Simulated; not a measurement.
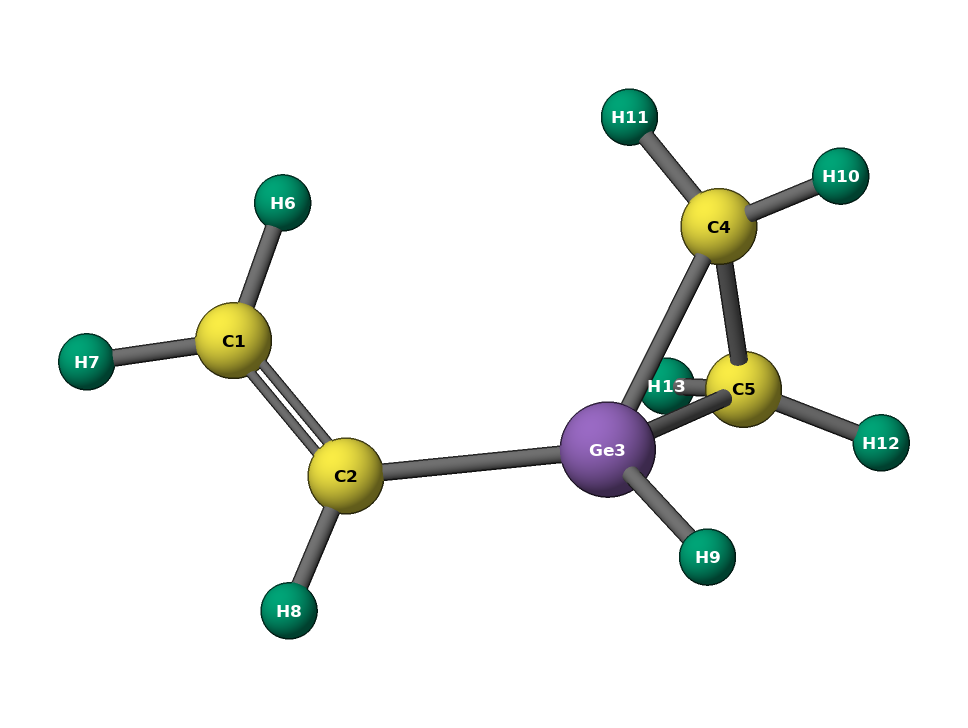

The questions are on Mulliken charges. The computed structure is the end point of a PBE0-D4/def2-TZVP optimisation. No frequency run is at hand to confirm it as a minimum. Level of theory: RKS PBE0-D4/def2-TZVP.

Question: Which atom carries the highest charge (most positive or least negative)?

Answer: Ge3 (0.20 e).

Question: And the lowest?

Answer: C4 (−0.35 e).

List the Mulliken charges.

```csv
atom,value (e)
C1,−0.23
C2,−0.25
Ge3,0.20
C4,−0.35
C5,−0.31
H6,0.13
H7,0.13
H8,0.13
H9,0.02
H10,0.13
H11,0.13
H12,0.13
H13,0.13
```

Mulliken values depend strongly on the basis set and can even reverse the polarity of a bond.

Time and hardware: the PBE0-D4/def2-TZVP relaxation behind this needed 25 s (wall time) on one NVIDIA H100 GPU, with 2 threads of AMD EPYC 7R13. Shared host and GPU; development build.
